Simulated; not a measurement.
Input file:

```
crystal:
  periodic: [false, false, false]
  atoms:
    - {symbol: N, position_ang: [-1.107903, 0.304522, 1.477807]}
    - {symbol: C, position_ang: [-0.347986, -0.234145, 0.625482]}
    - {symbol: Al, position_ang: [1.526946, -0.365118, 0.169612]}
    - {symbol: C, position_ang: [-0.139538, -0.085167, -0.843071]}
    - {symbol: F, position_ang: [-0.825921, 0.847387, -1.572326]}
    - {symbol: H, position_ang: [-1.842121, 0.863211, 1.028324]}
    - {symbol: H, position_ang: [3.096177, -0.300958, 0.351100]}
    - {symbol: H, position_ang: [-0.267553, -1.086733, -1.292625]}
basis:
  gaussian: {orbitals: def2-TZVPP}
hamiltonian: {xc: pbe0, dispersion: d4}
output: {orbitals: {seedname: orbitals}}
```

Command:

```sh
dft run in.yaml --threads 2 --pin off --events-out ev --progress --plain --max-ram 4352MiB
```

Geometry: PBE0-D4/def2-TZVP.

These are results of RKS PBE0-D4/def2-TZVPP, not measurements.

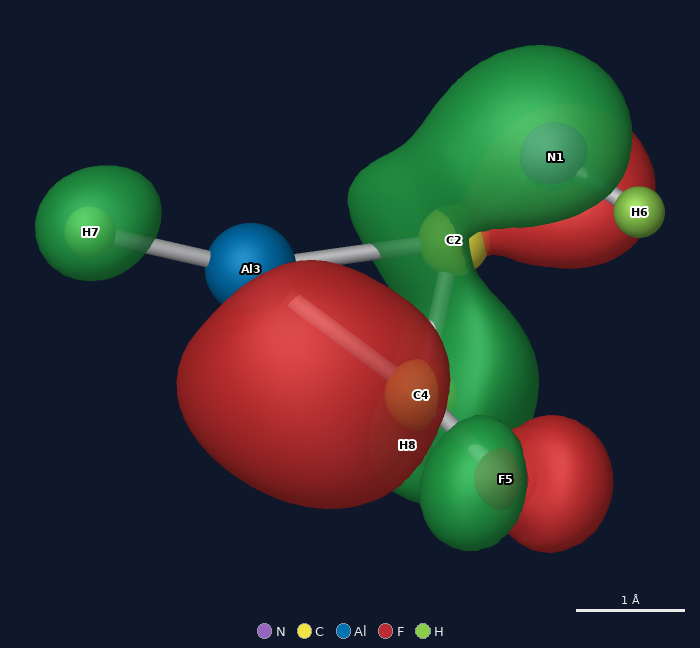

C2H3AlFN. The HOMO−1 at ±0.1 Å⁻³ᐟ² (green and red are the two phases), seen across its widest extent.

Question: Where does this orbital lie, and at what energy?

Answer: Its weight (Hirshfeld) is mainly on C4 (about 35 %), N1 (about 20 %), Al3 (about 20 %), F5 (about 10 %) and C2 (about 10 %). Its energy is −7.15 eV.

Timing: the PBE0-D4/def2-TZVPP single point behind this (8 atoms in its input) took 3.4 s on 2 threads of Intel Xeon Platinum 8375C. The host was shared with other jobs. The program was a development build.
